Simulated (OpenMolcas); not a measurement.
# C2H4O2Si (SMILES C=C1O[SiH2]O1): the HOMO–LUMO gap, rung by rung

C2H4O2Si: 9 atoms, total charge 0, spin state singlet. SMILES: `C=C1O[SiH2]O1`. The coordinates come from a PBE0-D4/def2-TZVP relaxation.

| atom | x (Å) | y (Å) | z (Å) |
| --- | --- | --- | --- |
| C | 0.5273 | 1.3585 | -1.1296 |
| C | 0.1573 | 0.3831 | -0.3229 |
| O | -0.5852 | 0.4736 | 0.8382 |
| Si | -0.4400 | -1.1905 | 0.9783 |
| O | 0.4217 | -0.9673 | -0.4421 |
| H | 0.2431 | 2.3748 | -0.9045 |
| H | 1.1113 | 1.1326 | -2.0084 |
| H | -1.7011 | -1.9496 | 0.8408 |
| H | 0.3541 | -1.6615 | 2.1329 |

Each level gives the HOMO–LUMO gap (eV). The values are calculated.

```csv
level,kind,program,value (eV),CPU time
SVWN5/cc-pVDZ,LDA,OpenMolcas,3.62,37 s
BLYP/cc-pVDZ,GGA,OpenMolcas,3.68,51 s
revPBE/cc-pVDZ,GGA,OpenMolcas,3.75,57 s
M06-L/cc-pVDZ,meta-GGA,OpenMolcas,4.57,72 s
r2SCAN/cc-pVDZ,meta-GGA,OpenMolcas,4.36,60 s
BHLYP/cc-pVDZ,global hybrid,OpenMolcas,7.93,63 s
PBE0/cc-pVDZ,global hybrid,OpenMolcas,5.87,60 s
B2PLYP/cc-pVDZ,double hybrid,OpenMolcas,8.17,50 s
```

The values span 3.62 to 8.17 eV. Orbital gaps aren't excitation energies, and those of double hybrids come from the SCF part alone; they tend to grow with the share of exact exchange. CPU times are rough (shared hosts): they show what a rung costs within a factor of a few.

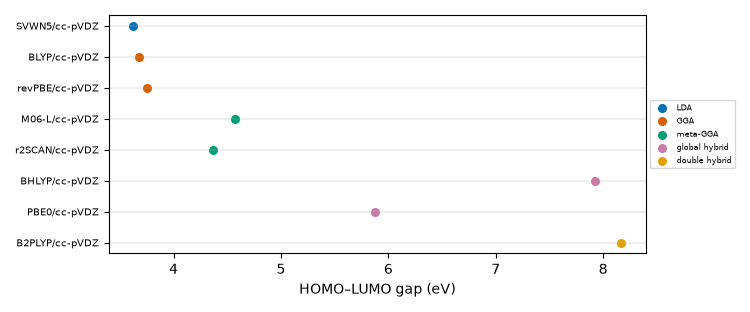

The values of the table, level by level.

Hardware used for the timed runs behind this: one thread of AMD EPYC 7R43 (Zen 3). The machines were shared with other jobs.
